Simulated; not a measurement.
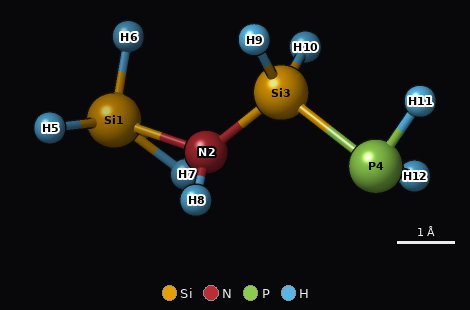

Figure 1. The input geometry (ball-and-stick view, seen at a tilt; atoms are numbered from 1 in the order of the input). Bond lengths as drawn: H–N 1.03 Å, H–P 1.45 Å, H–Si 1.50 to 1.63 Å, N–Si 1.80 to 2.01 Å and P–Si 2.32 Å.

**Molecular dynamics, with input and output: Si$_{2}$PNH$_{8}$ (part 1 of 4)**

Si$_{2}$PNH$_{8}$, computed with RKS BLYP/cc-pVDZ.

It belongs to a series of runs on one base structure; here: dynamics from the highest image of the converged band. Figures and captions count atoms from 1; the log counts them from 0 in places.

**Input file**
```yaml
crystal:
  periodic: [false, false, false]
  atoms:
    - { symbol: Si, position_ang: [-0.680236, 2.515794, 0.079234] }
    - { symbol: "N", position_ang: [-0.704457, 0.508384, 0.243674] }
    - { symbol: Si, position_ang: [0.667281, -0.617017, -0.03671] }
    - { symbol: P, position_ang: [-0.094363, -2.79933, 0.098103] }
    - { symbol: H, position_ang: [-0.764873, 3.021539, 1.512991] }
    - { symbol: H, position_ang: [0.765595, 2.731623, -0.32572] }
    - { symbol: H, position_ang: [-1.450886, 1.287322, -0.661821] }
    - { symbol: H, position_ang: [-1.427651, 0.206227, 0.912922] }
    - { symbol: H, position_ang: [1.742728, -0.439397, 1.009559] }
    - { symbol: H, position_ang: [1.235057, -0.250551, -1.379193] }
    - { symbol: H, position_ang: [1.23071, -3.341479, -0.115656] }
    - { symbol: H, position_ang: [-0.442003, -2.878317, -1.303485] }
basis:
  gaussian: { orbitals: cc-pVDZ }
hamiltonian:
  xc: blyp
md:
  timestep: 0.5
  n_steps: 200
  ensemble: nve
  temperature: 100.0
  initial_velocities: maxwell_boltzmann
  seed: 3557
```

Run as:
```bash
dft run input.yaml --threads 2 --pin off --max-ram 3072MiB --backend cpu --events-out ev --progress --plain --runs-dir out
```

**What the program printed**
```
Engine: dft, aarch64-unknown-linux-gnu
Functional definition: BLYP
  parameter beta = 0.0042
  parameter a = 0.04918
  parameter b = 0.132
  parameter c = 0.2533
  parameter d = 0.349
  exchange = b88_x(beta = beta)
  correlation = lyp_c(a = a, b = b, c = c, d = d)
1400 factors; their error is unknown
mean field evaluation 1: about -26651.4930 eV, gradient 6.5e1 eV
mean field evaluation 2: about -26596.4557 eV, gradient 1.4e2 eV
mean field evaluation 4: about -26659.9495 eV, gradient 1.5e1 eV
mean field evaluation 8: about -26660.9445 eV, gradient 2.7e-1 eV
mean field evaluation 16: about -26660.9106 eV, gradient 2.2e-4 eV
mean field -26660.91061344 eV, -979.7703936298 hartree, gradient 7.1e-5 eV, S^2 0.000000; 0 other end points of the search recorded, 0 dependent functions left out
the calculation of the forces begins
reference -26660.91102898 eV, -979.7704089004 hartree; 29, 29 occupied and 79, 79 virtual orbitals, 1400 factors
md step     0: t =     0.00 fs  T =   100.0 K  F+E_penalty+E_count = -26660.91061344 eV  E_kin = 0.129260 eV  conserved = -26660.78135345 eV  (28 SCF iters)
these checks for a lower state are left out or cut short: starts, cluster_reference, orbital_swaps, neighbouring_geometries, increment
1400 factors; their error is unknown
mean field -26660.90702772 eV, -979.7702618568 hartree, gradient 1.2e-5 eV, S^2 0.000000; 0 other end points of the search recorded, 0 dependent functions left out
the calculation of the forces begins
reference -26660.90744326 eV, -979.7702771278 hartree; 29, 29 occupied and 79, 79 virtual orbitals, 1400 factors
md step     1: t =     0.50 fs  T =    97.3 K  F+E_penalty+E_count = -26660.90702772 eV  E_kin = 0.125756 eV  conserved = -26660.78127130 eV  (30 SCF iters)
[... from here on the SCF iterations and repeated set-up lines of each step are left out, up to the last step ...]
md step     2: t =     1.00 fs  T =    89.8 K  F+E_penalty+E_count = -26660.89720297 eV  E_kin = 0.116107 eV  conserved = -26660.78109592 eV  (30 SCF iters)
md step     3: t =     1.50 fs  T =    79.6 K  F+E_penalty+E_count = -26660.88383271 eV  E_kin = 0.102945 eV  conserved = -26660.78088742 eV  (30 SCF iters)
md step     4: t =     2.00 fs  T =    69.2 K  F+E_penalty+E_count = -26660.87017521 eV  E_kin = 0.089473 eV  conserved = -26660.78070185 eV  (30 SCF iters)
md step     5: t =     2.50 fs  T =    60.8 K  F+E_penalty+E_count = -26660.85915364 eV  E_kin = 0.078572 eV  conserved = -26660.78058162 eV  (24 SCF iters)
md step     6: t =     3.00 fs  T =    55.8 K  F+E_penalty+E_count = -26660.85266912 eV  E_kin = 0.072118 eV  conserved = -26660.78055079 eV  (24 SCF iters)
md step     7: t =     3.50 fs  T =    54.6 K  F+E_penalty+E_count = -26660.85120848 eV  E_kin = 0.070595 eV  conserved = -26660.78061353 eV  (24 SCF iters)
md step     8: t =     4.00 fs  T =    56.5 K  F+E_penalty+E_count = -26660.85378881 eV  E_kin = 0.073038 eV  conserved = -26660.78075071 eV  (30 SCF iters)
md step     9: t =     4.50 fs  T =    59.8 K  F+E_penalty+E_count = -26660.85827866 eV  E_kin = 0.077359 eV  conserved = -26660.78091952 eV  (30 SCF iters)
md step    10: t =     5.00 fs  T =    62.7 K  F+E_penalty+E_count = -26660.86209133 eV  E_kin = 0.081032 eV  conserved = -26660.78105953 eV  (30 SCF iters)
md step    11: t =     5.50 fs  T =    63.5 K  F+E_penalty+E_count = -26660.86313302 eV  E_kin = 0.082022 eV  conserved = -26660.78111124 eV  (30 SCF iters)
md step    12: t =     6.00 fs  T =    61.6 K  F+E_penalty+E_count = -26660.86070181 eV  E_kin = 0.079655 eV  conserved = -26660.78104657 eV  (30 SCF iters)
md step    13: t =     6.50 fs  T =    58.0 K  F+E_penalty+E_count = -26660.85587439 eV  E_kin = 0.074978 eV  conserved = -26660.78089650 eV  (30 SCF iters)
md step    14: t =     7.00 fs  T =    54.3 K  F+E_penalty+E_count = -26660.85099421 eV  E_kin = 0.070247 eV  conserved = -26660.78074770 eV  (30 SCF iters)
md step    15: t =     7.50 fs  T =    52.3 K  F+E_penalty+E_count = -26660.84834354 eV  E_kin = 0.067649 eV  conserved = -26660.78069450 eV  (24 SCF iters)
md step    16: t =     8.00 fs  T =    52.6 K  F+E_penalty+E_count = -26660.84872823 eV  E_kin = 0.067955 eV  conserved = -26660.78077318 eV  (24 SCF iters)
md step    17: t =     8.50 fs  T =    54.2 K  F+E_penalty+E_count = -26660.85093863 eV  E_kin = 0.070004 eV  conserved = -26660.78093448 eV  (30 SCF iters)
md step    18: t =     9.00 fs  T =    55.2 K  F+E_penalty+E_count = -26660.85248570 eV  E_kin = 0.071406 eV  conserved = -26660.78107956 eV  (30 SCF iters)
md step    19: t =     9.50 fs  T =    54.1 K  F+E_penalty+E_count = -26660.85108471 eV  E_kin = 0.069957 eV  conserved = -26660.78112777 eV  (30 SCF iters)
md step    20: t =    10.00 fs  T =    50.2 K  F+E_penalty+E_count = -26660.84590605 eV  E_kin = 0.064850 eV  conserved = -26660.78105652 eV  (30 SCF iters)
md step    21: t =    10.50 fs  T =    44.1 K  F+E_penalty+E_count = -26660.83796055 eV  E_kin = 0.057061 eV  conserved = -26660.78089934 eV  (30 SCF iters)
md step    22: t =    11.00 fs  T =    37.8 K  F+E_penalty+E_count = -26660.82962246 eV  E_kin = 0.048905 eV  conserved = -26660.78071716 eV  (30 SCF iters)
md step    23: t =    11.50 fs  T =    33.4 K  F+E_penalty+E_count = -26660.82370052 eV  E_kin = 0.043130 eV  conserved = -26660.78057008 eV  (24 SCF iters)
md step    24: t =    12.00 fs  T =    32.5 K  F+E_penalty+E_count = -26660.82249162 eV  E_kin = 0.041991 eV  conserved = -26660.78050032 eV  (24 SCF iters)
md step    25: t =    12.50 fs  T =    36.0 K  F+E_penalty+E_count = -26660.82709108 eV  E_kin = 0.046563 eV  conserved = -26660.78052792 eV  (24 SCF iters)
md step    26: t =    13.00 fs  T =    43.6 K  F+E_penalty+E_count = -26660.83706132 eV  E_kin = 0.056411 eV  conserved = -26660.78065002 eV  (24 SCF iters)
md step    27: t =    13.50 fs  T =    53.9 K  F+E_penalty+E_count = -26660.85047682 eV  E_kin = 0.069635 eV  conserved = -26660.78084163 eV  (30 SCF iters)
md step    28: t =    14.00 fs  T =    64.4 K  F+E_penalty+E_count = -26660.86433216 eV  E_kin = 0.083275 eV  conserved = -26660.78105743 eV  (30 SCF iters)
md step    29: t =    14.50 fs  T =    72.8 K  F+E_penalty+E_count = -26660.87527939 eV  E_kin = 0.094044 eV  conserved = -26660.78123588 eV  (30 SCF iters)
md step    30: t =    15.00 fs  T =    76.8 K  F+E_penalty+E_count = -26660.88060299 eV  E_kin = 0.099290 eV  conserved = -26660.78131308 eV  (30 SCF iters)
md step    31: t =    15.50 fs  T =    75.8 K  F+E_penalty+E_count = -26660.87920296 eV  E_kin = 0.097954 eV  conserved = -26660.78124849 eV  (30 SCF iters)
md step    32: t =    16.00 fs  T =    70.5 K  F+E_penalty+E_count = -26660.87218775 eV  E_kin = 0.091134 eV  conserved = -26660.78105393 eV  (30 SCF iters)
md step    33: t =    16.50 fs  T =    63.3 K  F+E_penalty+E_count = -26660.86264199 eV  E_kin = 0.081835 eV  conserved = -26660.78080656 eV  (30 SCF iters)
md step    34: t =    17.00 fs  T =    57.1 K  F+E_penalty+E_count = -26660.85441762 eV  E_kin = 0.073798 eV  conserved = -26660.78061926 eV  (30 SCF iters)
md step    35: t =    17.50 fs  T =    54.0 K  F+E_penalty+E_count = -26660.85041667 eV  E_kin = 0.069841 eV  conserved = -26660.78057613 eV  (24 SCF iters)
md step    36: t =    18.00 fs  T =    54.7 K  F+E_penalty+E_count = -26660.85132829 eV  E_kin = 0.070650 eV  conserved = -26660.78067804 eV  (24 SCF iters)
md step    37: t =    18.50 fs  T =    57.8 K  F+E_penalty+E_count = -26660.85560239 eV  E_kin = 0.074754 eV  conserved = -26660.78084843 eV  (30 SCF iters)
md step    38: t =    19.00 fs  T =    61.6 K  F+E_penalty+E_count = -26660.86058914 eV  E_kin = 0.079599 eV  conserved = -26660.78099016 eV  (30 SCF iters)
md step    39: t =    19.50 fs  T =    64.2 K  F+E_penalty+E_count = -26660.86401904 eV  E_kin = 0.082977 eV  conserved = -26660.78104248 eV  (31 SCF iters)
md step    40: t =    20.00 fs  T =    65.0 K  F+E_penalty+E_count = -26660.86496758 eV  E_kin = 0.083968 eV  conserved = -26660.78099991 eV  (31 SCF iters)
md step    41: t =    20.50 fs  T =    64.3 K  F+E_penalty+E_count = -26660.86398863 eV  E_kin = 0.083093 eV  conserved = -26660.78089606 eV  (30 SCF iters)
md step    42: t =    21.00 fs  T =    63.3 K  F+E_penalty+E_count = -26660.86262890 eV  E_kin = 0.081852 eV  conserved = -26660.78077680 eV  (31 SCF iters)
md step    43: t =    21.50 fs  T =    63.5 K  F+E_penalty+E_count = -26660.86271906 eV  E_kin = 0.082038 eV  conserved = -26660.78068115 eV  (31 SCF iters)
md step    44: t =    22.00 fs  T =    65.8 K  F+E_penalty+E_count = -26660.86574497 eV  E_kin = 0.085111 eV  conserved = -26660.78063428 eV  (31 SCF iters)
md step    45: t =    22.50 fs  T =    71.0 K  F+E_penalty+E_count = -26660.87243819 eV  E_kin = 0.091794 eV  conserved = -26660.78064459 eV  (30 SCF iters)
md step    46: t =    23.00 fs  T =    78.9 K  F+E_penalty+E_count = -26660.88263031 eV  E_kin = 0.101925 eV  conserved = -26660.78070533 eV  (31 SCF iters)
md step    47: t =    23.50 fs  T =    88.6 K  F+E_penalty+E_count = -26660.89537216 eV  E_kin = 0.114580 eV  conserved = -26660.78079253 eV  (30 SCF iters)
md step    48: t =    24.00 fs  T =    99.4 K  F+E_penalty+E_count = -26660.90933058 eV  E_kin = 0.128464 eV  conserved = -26660.78086622 eV  (31 SCF iters)
md step    49: t =    24.50 fs  T =   110.3 K  F+E_penalty+E_count = -26660.92344049 eV  E_kin = 0.142565 eV  conserved = -26660.78087533 eV  (31 SCF iters)
md step    50: t =    25.00 fs  T =   121.4 K  F+E_penalty+E_count = -26660.93770475 eV  E_kin = 0.156929 eV  conserved = -26660.78077591 eV  (30 SCF iters)
md step    51: t =    25.50 fs  T =   134.1 K  F+E_penalty+E_count = -26660.95385690 eV  E_kin = 0.173298 eV  conserved = -26660.78055906 eV  (30 SCF iters)
md step    52: t =    26.00 fs  T =   151.0 K  F+E_penalty+E_count = -26660.97545754 eV  E_kin = 0.195180 eV  conserved = -26660.78027790 eV  (30 SCF iters)
md step    53: t =    26.50 fs  T =   175.6 K  F+E_penalty+E_count = -26661.00705059 eV  E_kin = 0.227003 eV  conserved = -26660.78004718 eV  (31 SCF iters)
md step    54: t =    27.00 fs  T =   210.8 K  F+E_penalty+E_count = -26661.05242763 eV  E_kin = 0.272426 eV  conserved = -26660.78000165 eV  (31 SCF iters)
md step    55: t =    27.50 fs  T =   257.2 K  F+E_penalty+E_count = -26661.11264605 eV  E_kin = 0.332411 eV  conserved = -26660.78023472 eV  (30 SCF iters)
md step    56: t =    28.00 fs  T =   312.5 K  F+E_penalty+E_count = -26661.18470782 eV  E_kin = 0.403944 eV  conserved = -26660.78076408 eV  (30 SCF iters)
md step    57: t =    28.50 fs  T =   371.3 K  F+E_penalty+E_count = -26661.26143495 eV  E_kin = 0.479908 eV  conserved = -26660.78152731 eV  (30 SCF iters)
md step    58: t =    29.00 fs  T =   425.7 K  F+E_penalty+E_count = -26661.33262165 eV  E_kin = 0.550262 eV  conserved = -26660.78235997 eV  (30 SCF iters)
md step    59: t =    29.50 fs  T =   467.9 K  F+E_penalty+E_count = -26661.38773719 eV  E_kin = 0.604807 eV  conserved = -26660.78292980 eV  (30 SCF iters)
md step    60: t =    30.00 fs  T =   493.7 K  F+E_penalty+E_count = -26661.42088585 eV  E_kin = 0.638129 eV  conserved = -26660.78275698 eV  (29 SCF iters)
md step    61: t =    30.50 fs  T =   507.3 K  F+E_penalty+E_count = -26661.43730541 eV  E_kin = 0.655733 eV  conserved = -26660.78157264 eV  (30 SCF iters)
md step    62: t =    31.00 fs  T =   523.1 K  F+E_penalty+E_count = -26661.45607385 eV  E_kin = 0.676123 eV  conserved = -26660.77995107 eV  (28 SCF iters)
md step    63: t =    31.50 fs  T =   558.3 K  F+E_penalty+E_count = -26661.50098002 eV  E_kin = 0.721697 eV  conserved = -26660.77928276 eV  (27 SCF iters)
md step    64: t =    32.00 fs  T =   619.5 K  F+E_penalty+E_count = -26661.58123034 eV  E_kin = 0.800799 eV  conserved = -26660.78043157 eV  (28 SCF iters)
md step    65: t =    32.50 fs  T =   694.4 K  F+E_penalty+E_count = -26661.68020533 eV  E_kin = 0.897579 eV  conserved = -26660.78262661 eV  (28 SCF iters)
md step    66: t =    33.00 fs  T =   759.6 K  F+E_penalty+E_count = -26661.76624249 eV  E_kin = 0.981898 eV  conserved = -26660.78434469 eV  (29 SCF iters)
md step    67: t =    33.50 fs  T =   796.1 K  F+E_penalty+E_count = -26661.81389462 eV  E_kin = 1.029080 eV  conserved = -26660.78481412 eV  (29 SCF iters)
md step    68: t =    34.00 fs  T =   797.8 K  F+E_penalty+E_count = -26661.81552765 eV  E_kin = 1.031277 eV  conserved = -26660.78425034 eV  (29 SCF iters)
md step    69: t =    34.50 fs  T =   770.4 K  F+E_penalty+E_count = -26661.77906393 eV  E_kin = 0.995854 eV  conserved = -26660.78321043 eV  (30 SCF iters)
md step    70: t =    35.00 fs  T =   725.7 K  F+E_penalty+E_count = -26661.72015739 eV  E_kin = 0.938038 eV  conserved = -26660.78211975 eV  (30 SCF iters)
md step    71: t =    35.50 fs  T =   676.6 K  F+E_penalty+E_count = -26661.65571985 eV  E_kin = 0.874524 eV  conserved = -26660.78119606 eV  (29 SCF iters)
md step    72: t =    36.00 fs  T =   634.2 K  F+E_penalty+E_count = -26661.60033186 eV  E_kin = 0.819794 eV  conserved = -26660.78053794 eV  (28 SCF iters)
md step    73: t =    36.50 fs  T =   606.8 K  F+E_penalty+E_count = -26661.56448678 eV  E_kin = 0.784292 eV  conserved = -26660.78019483 eV  (30 SCF iters)
md step    74: t =    37.00 fs  T =   598.4 K  F+E_penalty+E_count = -26661.55369854 eV  E_kin = 0.773521 eV  conserved = -26660.78017778 eV  (29 SCF iters)
md step    75: t =    37.50 fs  T =   609.5 K  F+E_penalty+E_count = -26661.56827812 eV  E_kin = 0.787826 eV  conserved = -26660.78045211 eV  (29 SCF iters)
md step    76: t =    38.00 fs  T =   636.6 K  F+E_penalty+E_count = -26661.60383972 eV  E_kin = 0.822883 eV  conserved = -26660.78095664 eV  (28 SCF iters)
md step    77: t =    38.50 fs  T =   673.6 K  F+E_penalty+E_count = -26661.65227185 eV  E_kin = 0.870634 eV  conserved = -26660.78163751 eV  (29 SCF iters)
md step    78: t =    39.00 fs  T =   711.9 K  F+E_penalty+E_count = -26661.70267794 eV  E_kin = 0.920219 eV  conserved = -26660.78245933 eV  (28 SCF iters)
md step    79: t =    39.50 fs  T =   741.8 K  F+E_penalty+E_count = -26661.74215716 eV  E_kin = 0.958806 eV  conserved = -26660.78335108 eV  (28 SCF iters)
md step    80: t =    40.00 fs  T =   752.9 K  F+E_penalty+E_count = -26661.75724341 eV  E_kin = 0.973155 eV  conserved = -26660.78408795 eV  (29 SCF iters)
md step    81: t =    40.50 fs  T =   737.6 K  F+E_penalty+E_count = -26661.73763126 eV  E_kin = 0.953421 eV  conserved = -26660.78421022 eV  (28 SCF iters)
md step    82: t =    41.00 fs  T =   696.2 K  F+E_penalty+E_count = -26661.68307524 eV  E_kin = 0.899881 eV  conserved = -26660.78319418 eV  (30 SCF iters)
md step    83: t =    41.50 fs  T =   641.7 K  F+E_penalty+E_count = -26661.61046353 eV  E_kin = 0.829402 eV  conserved = -26660.78106178 eV  (29 SCF iters)
md step    84: t =    42.00 fs  T =   598.3 K  F+E_penalty+E_count = -26661.55228880 eV  E_kin = 0.773326 eV  conserved = -26660.77896314 eV  (28 SCF iters)
md step    85: t =    42.50 fs  T =   588.6 K  F+E_penalty+E_count = -26661.53937731 eV  E_kin = 0.760842 eV  conserved = -26660.77853482 eV  (29 SCF iters)
md step    86: t =    43.00 fs  T =   617.1 K  F+E_penalty+E_count = -26661.57784841 eV  E_kin = 0.797702 eV  conserved = -26660.78014636 eV  (28 SCF iters)
md step    87: t =    43.50 fs  T =   666.5 K  F+E_penalty+E_count = -26661.64392446 eV  E_kin = 0.861481 eV  conserved = -26660.78244361 eV  (29 SCF iters)
md step    88: t =    44.00 fs  T =   710.8 K  F+E_penalty+E_count = -26661.70269370 eV  E_kin = 0.918786 eV  conserved = -26660.78390723 eV  (29 SCF iters)
md step    89: t =    44.50 fs  T =   732.0 K  F+E_penalty+E_count = -26661.73029069 eV  E_kin = 0.946204 eV  conserved = -26660.78408715 eV  (29 SCF iters)
md step    90: t =    45.00 fs  T =   726.0 K  F+E_penalty+E_count = -26661.72177278 eV  E_kin = 0.938395 eV  conserved = -26660.78337791 eV  (28 SCF iters)
md step    91: t =    45.50 fs  T =   699.3 K  F+E_penalty+E_count = -26661.68631541 eV  E_kin = 0.903972 eV  conserved = -26660.78234341 eV  (28 SCF iters)
md step    92: t =    46.00 fs  T =   663.5 K  F+E_penalty+E_count = -26661.63897170 eV  E_kin = 0.857589 eV  conserved = -26660.78138275 eV  (29 SCF iters)
md step    93: t =    46.50 fs  T =   629.5 K  F+E_penalty+E_count = -26661.59437042 eV  E_kin = 0.813672 eV  conserved = -26660.78069842 eV  (29 SCF iters)
md step    94: t =    47.00 fs  T =   605.7 K  F+E_penalty+E_count = -26661.56330140 eV  E_kin = 0.782952 eV  conserved = -26660.78034931 eV  (29 SCF iters)
md step    95: t =    47.50 fs  T =   596.7 K  F+E_penalty+E_count = -26661.55155166 eV  E_kin = 0.771244 eV  conserved = -26660.78030746 eV  (29 SCF iters)
md step    96: t =    48.00 fs  T =   603.2 K  F+E_penalty+E_count = -26661.56014714 eV  E_kin = 0.779634 eV  conserved = -26660.78051322 eV  (29 SCF iters)
md step    97: t =    48.50 fs  T =   622.9 K  F+E_penalty+E_count = -26661.58614611 eV  E_kin = 0.805220 eV  conserved = -26660.78092632 eV  (29 SCF iters)
md step    98: t =    49.00 fs  T =   651.2 K  F+E_penalty+E_count = -26661.62323842 eV  E_kin = 0.841693 eV  conserved = -26660.78154543 eV  (28 SCF iters)
md step    99: t =    49.50 fs  T =   680.4 K  F+E_penalty+E_count = -26661.66188289 eV  E_kin = 0.879510 eV  conserved = -26660.78237338 eV  (29 SCF iters)
md step   100: t =    50.00 fs  T =   701.1 K  F+E_penalty+E_count = -26661.68952216 eV  E_kin = 0.906200 eV  conserved = -26660.78332215 eV  (29 SCF iters)
md step   101: t =    50.50 fs  T =   702.6 K  F+E_penalty+E_count = -26661.69228037 eV  E_kin = 0.908193 eV  conserved = -26660.78408689 eV  (29 SCF iters)
md step   102: t =    51.00 fs  T =   677.5 K  F+E_penalty+E_count = -26661.65985718 eV  E_kin = 0.875746 eV  conserved = -26660.78411109 eV  (29 SCF iters)
md step   103: t =    51.50 fs  T =   627.3 K  F+E_penalty+E_count = -26661.59368739 eV  E_kin = 0.810790 eV  conserved = -26660.78289694 eV  (30 SCF iters)
md step   104: t =    52.00 fs  T =   566.8 K  F+E_penalty+E_count = -26661.51333102 eV  E_kin = 0.732581 eV  conserved = -26660.78074997 eV  (29 SCF iters)
md step   105: t =    52.50 fs  T =   519.6 K  F+E_penalty+E_count = -26661.45081732 eV  E_kin = 0.671678 eV  conserved = -26660.77913970 eV  (29 SCF iters)
md step   106: t =    53.00 fs  T =   502.7 K  F+E_penalty+E_count = -26661.42929284 eV  E_kin = 0.649781 eV  conserved = -26660.77951229 eV  (29 SCF iters)
```

Run time: the BLYP/cc-pVDZ dynamics run behind this (12 atoms in its input) took 7.8 min (wall time) on 2 threads of Arm Neoverse V1, with a peak memory of 0.16 GiB. The host was shared, so the time is rough. The program was a development build.
